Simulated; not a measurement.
# HoF2: one candidate of a structure search

Where does this trial cell of HoF2 go when cell and atoms are let free?

Computed with an electronic-structure code (DFT PBE, scalar-relativistic, plane waves, PAW; 4f electrons in the core of a trivalent norm-conserving potential, unless a step's input says otherwise).

1 further run of the same task is left out (it didn't finish).

## 1. The structure to begin with

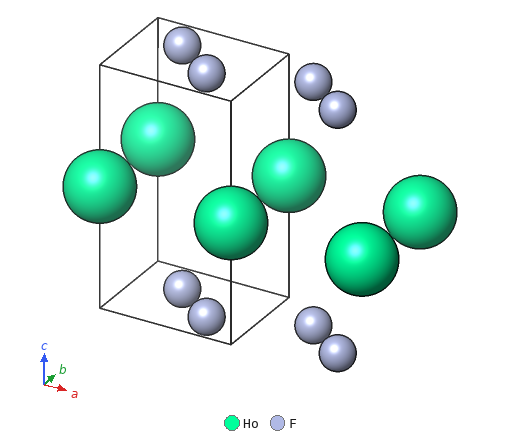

The starting structure, seen slightly off an axis (holmium green, fluorine light blue). 2×1×1 cells are drawn. Atoms on the faces are drawn again on the opposite ones.

Coordinates:

```
Ho F
1.0
     3.71898    0.00000    0.00000
    -1.85949    3.22073    0.00000
     0.00000    0.00000    4.83028
Ho F
1 2
Direct
  0.00000 0.00000 0.50000
  0.33333 0.66667 0.00000
  0.66667 0.33333 0.00000
```

Recipe of the guess: random cell by space group and Wyckoff sites (P6/mmm, No. 191). Its size is a rough estimate.

## 2. A first look at the guess

input.yaml reads:

```yaml
crystal:
  lattice:
    - [3.71897683, 0.0, 0.0]
    - [-1.85948842, 3.22072841, 0.0]
    - [0.0, 0.0, 4.83028153]
  atoms:
    - { symbol: Ho, position: [0.0, 0.0, 0.5] }
    - { symbol: F, position: [0.33333333, 0.66666667, 0.0] }
    - { symbol: F, position: [0.66666667, 0.33333333, 0.0] }
basis:
  ecutwfc: 690
kpoints:
  mp_grid: { grid: [6, 6, 4] }
hamiltonian:
  xc: pbe
  pseudopotentials:
    kind: paw
    paw: { Ho: "pseudopotentials/pbe/nc/lanthanide_3plus/Ho.nc.paw" }
scf:
  occupations: { method: gaussian, width: 0.1 }
  lower_state_search: "off"
output:
  forces: true
  stress: true
  eigenvalues: true
```

Run with:

```console
dft run input.yaml --threads 1 --pin off --max-ram 2560MiB --backend cpu --events-out ev --progress --plain --runs-dir out
```

Log, shortened:

```text
Warning: RAYON_NUM_THREADS=1 ignored (pool sized by the plan → 1); use --threads N
Ho: read from a norm-conserving record beside PAW files; such a site has no one-centre terms, and under a hybrid no exact exchange with its core (scaled_semilocal), whatever hamiltonian.pseudopotentials.frozen_core_exchange says
[...]
Pseudopotentials: kind: paw
Pseudopotential: Ho, nc, valence charge 11, recommended cutoff 680.284656 eV (normal), <dir>
Pseudopotential: F, paw, valence charge 7, recommended cutoff 420 eV (normal), F.paw
Functional definition: PBE
[...]
Crystal: 3 atoms, lattice volume = 57.856 Å³
Basis set: ecut = 690 eV, 2367 PW (Γ), exchange–correlation on 64×64×90 points (8 copies of the dense FFT grid, shifted against one another)
[...]
SCF converged after 10 iterations
Free energy (F): -2816.143670 eV
[...]
E sigma→0 (E₀):  -2816.131464 eV
Entropy (-TS):   -0.024412 eV (-8.137 meV/atom)
Fermi energy:    5.947296 eV
[...]
--- Forces (eV/Å), atoms counted from 1 ---
  atom   1  Ho     0.00000000     0.00000000     0.00000000
  atom   2  F     -0.00000000     0.00000000     0.00000000
  atom   3  F      0.00000000     0.00000000     0.00000000
[...]
--- Stress (GPa, compression-positive) ---
        7.182520      -0.000000       0.000000
        0.000000       7.182520       0.000000
        0.000000       0.000000     -36.873403
  P = ⅓ Tr σ = -7.5028 GPa (-75.028 kbar)
--- Band table (eV; the first three rows and the last of 21) ---
  k-point 0: bands = ["-44.9955", "-19.5914", "-19.4903", "-19.4903", "-16.0931", "-13.9964", "1.8622", "2.3693", "2.3693", "3.1418", "4.1161", "5.0660", "5.0660", "7.6001", "7.6001", "8.0171", "9.5572"]
[...]
```

Run time: 3.7 s. Hardware: 1 thread of Arm Neoverse V1, shared host; peak memory 0.31 GiB.

Read-out: pressure -7.5 GPa, largest force 0.00 eV/Å, gap on this mesh none (metal). A cheap, loose relaxation comes first.

(Continued in part 2 of 3.)
